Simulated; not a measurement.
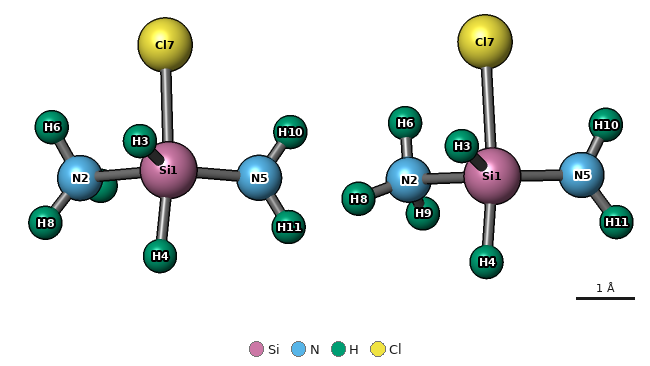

Two geometries of SiN2H7Cl (started from a transition state, displaced along its imaginary mode), drawn at one scale. One is the start of a relaxation, the other its converged end. A ball-and-stick model, seen at a tilt.

Computed with an electronic-structure code, RKS PBE0-D4/def2-TZVP. Settings: force threshold 0.005 eV/Å; at most 200 steps.

### Which geometry has the lower energy?

The left one is the relaxed one. H6 moves most after the best rigid fit: 0.59 Å. Largest moves by element: H 0.59 Å, Cl 0.23 Å, Si 0.12 Å, N 0.07 Å. Near-neighbour distances that change, for instance: Si1–Cl7 2.430 → 2.324 Å, Si1–N2 1.928 → 1.950 Å, N5–H11 1.025 → 1.006 Å, Si1–H4 1.516 → 1.526 Å. Bond angles that change, for instance: Si1–N2–H6 101.0° → 108.7°, H3–Si1–Cl7 82.1° → 88.1°, N2–Si1–N5 115.6° → 120.6°. Among other motions, groups turn about Si1–N2 by about 35°. The energy falls by 5.43 kJ/mol in 20 accepted moves (24 points after the start). The largest force component goes from 0.81 to 0.0029 eV/Å. The line search rejected the trial steps at points 6, 9, 17, 20 of the run, counted from 0. Cost: 2 min on 4 threads of Intel Xeon @ 2.50GHz, on a shared host.
